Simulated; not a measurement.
Consider C16H27Cl7 (SMILES CCC(Cl)CC(Cl)CC(Cl)CC(Cl)CC(Cl)CC(Cl)CC(C)Cl).

Input

```
crystal:
  periodic: [false, false, false]
  atoms:
    - {symbol: C, position_ang: [6.150514, -1.069627, 2.493771]}
    - {symbol: C, position_ang: [5.542042, 0.100310, 1.722846]}
    - {symbol: C, position_ang: [5.572870, -0.072569, 0.206488]}
    - {symbol: Cl, position_ang: [4.575127, -1.557812, -0.261932]}
    - {symbol: C, position_ang: [5.201415, 1.143001, -0.651350]}
    - {symbol: C, position_ang: [3.878059, 1.896259, -0.473670]}
    - {symbol: Cl, position_ang: [3.851228, 2.835577, 1.095595]}
    - {symbol: C, position_ang: [2.578079, 1.098699, -0.576713]}
    - {symbol: C, position_ang: [2.376535, 0.405073, -1.923166]}
    - {symbol: Cl, position_ang: [2.394598, 1.634312, -3.278876]}
    - {symbol: C, position_ang: [1.136272, -0.494759, -1.980654]}
    - {symbol: C, position_ang: [-0.147674, -0.032467, -1.289054]}
    - {symbol: Cl, position_ang: [-0.701053, 1.567824, -1.974316]}
    - {symbol: C, position_ang: [-1.236673, -1.106155, -1.383676]}
    - {symbol: C, position_ang: [-2.452877, -0.918480, -0.465480]}
    - {symbol: Cl, position_ang: [-3.121226, -2.587739, -0.088612]}
    - {symbol: C, position_ang: [-3.550713, -0.023104, -1.035126]}
    - {symbol: C, position_ang: [-4.593085, 0.530775, -0.061496]}
    - {symbol: Cl, position_ang: [-3.734774, 1.491634, 1.249710]}
    - {symbol: C, position_ang: [-5.547818, -0.467681, 0.586239]}
    - {symbol: C, position_ang: [-6.687824, 0.163354, 1.379642]}
    - {symbol: C, position_ang: [-7.578598, -0.859257, 2.067816]}
    - {symbol: Cl, position_ang: [-7.715298, 1.197395, 0.264880]}
    - {symbol: H, position_ang: [7.207082, -1.243735, 2.199991]}
    - {symbol: H, position_ang: [5.590245, -2.006151, 2.301374]}
    - {symbol: H, position_ang: [6.132357, -0.876990, 3.584639]}
    - {symbol: H, position_ang: [4.502204, 0.294679, 2.055284]}
    - {symbol: H, position_ang: [6.096812, 1.038374, 1.944412]}
    - {symbol: H, position_ang: [6.595102, -0.377153, -0.099265]}
    - {symbol: H, position_ang: [5.261314, 0.844428, -1.720448]}
    - {symbol: H, position_ang: [6.018015, 1.883563, -0.508486]}
    - {symbol: H, position_ang: [3.852734, 2.684361, -1.251207]}
    - {symbol: H, position_ang: [1.736300, 1.797009, -0.395255]}
    - {symbol: H, position_ang: [2.548995, 0.318669, 0.213060]}
    - {symbol: H, position_ang: [3.247412, -0.238967, -2.145038]}
    - {symbol: H, position_ang: [0.923748, -0.750035, -3.039207]}
    - {symbol: H, position_ang: [1.429346, -1.444693, -1.478760]}
    - {symbol: H, position_ang: [0.053438, 0.187045, -0.220695]}
    - {symbol: H, position_ang: [-0.749487, -2.058371, -1.088791]}
    - {symbol: H, position_ang: [-1.559395, -1.232476, -2.438966]}
    - {symbol: H, position_ang: [-2.126408, -0.519828, 0.517217]}
    - {symbol: H, position_ang: [-3.039918, 0.843512, -1.502270]}
    - {symbol: H, position_ang: [-4.078641, -0.562828, -1.852159]}
    - {symbol: H, position_ang: [-5.197467, 1.290881, -0.596547]}
    - {symbol: H, position_ang: [-5.973008, -1.109258, -0.216739]}
    - {symbol: H, position_ang: [-4.986004, -1.146295, 1.261757]}
    - {symbol: H, position_ang: [-6.270732, 0.883342, 2.112591]}
    - {symbol: H, position_ang: [-8.022596, -1.559041, 1.330553]}
    - {symbol: H, position_ang: [-8.401249, -0.363918, 2.618012]}
    - {symbol: H, position_ang: [-6.979291, -1.450700, 2.792110]}
basis:
  gaussian: {orbitals: def2-TZVP, fitting: {mean_field: def2-universal-jkfit}, initial_orbitals: start.molden}
hamiltonian: {xc: pbe0, dispersion: d4}
scf: {omitted_lower_state_checks: [starts]}
output: {forces: true, orbitals: {seedname: orbitals}}
```

Launched as:

```sh
dft run in.yaml --threads 2 --pin off --events-out ev --progress --plain --max-ram 32768MiB --backend cuda --devices 0, --max-vram 18GiB
```

Geometry: PBE-D4/def2-SVP; not at a stationary point (largest force 0.6 eV/Å).

Computed with an electronic-structure code, RKS PBE0-D4/def2-TZVP.

Q: What will maps of the electron density and electron localisation function show?

A: C–C (1.53 Å): ρ at the midpoint is about 1.7 e/Å³; the ELF peaks at about 0.95 between the atoms: a shared electron pair.
C–Cl (1.84 Å): ρ at the midpoint is about 1.2 e/Å³; the ELF peaks at about 0.85 between the atoms, as expected for a covalent bond.
C–H (1.11 Å): ρ is about 2 e/Å³ halfway; the ELF climbs to about 1 towards the hydrogen, as it does in any bond to H (a covalent bond by its length).

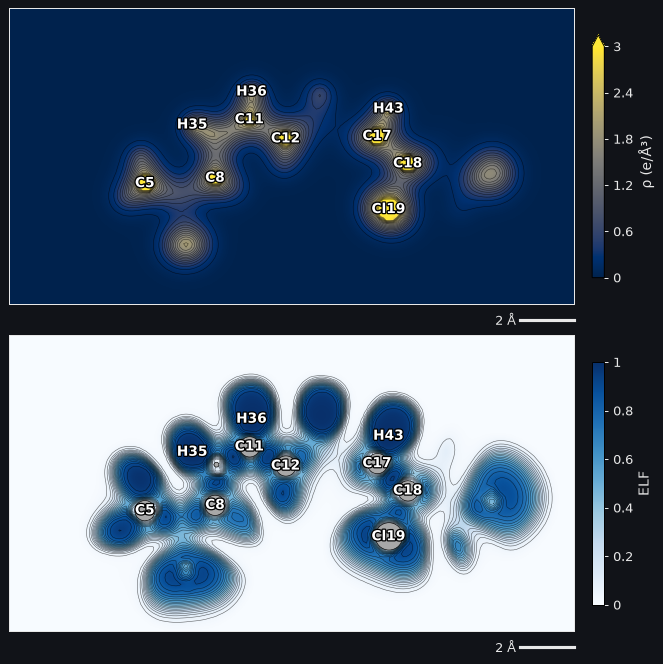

Computed electron density and electron localisation function on the plane of atoms C17, C18 and Cl19, in this order. Grey discs cover the atomic cores in the ELF map. 

Time and hardware: the PBE0-D4/def2-TZVP single point behind this (50 atoms in its input) took 13 s (wall time) on one NVIDIA H100 GPU, with 2 threads of AMD EPYC 7R13. The host and GPU were shared with other jobs. The program was a development build.
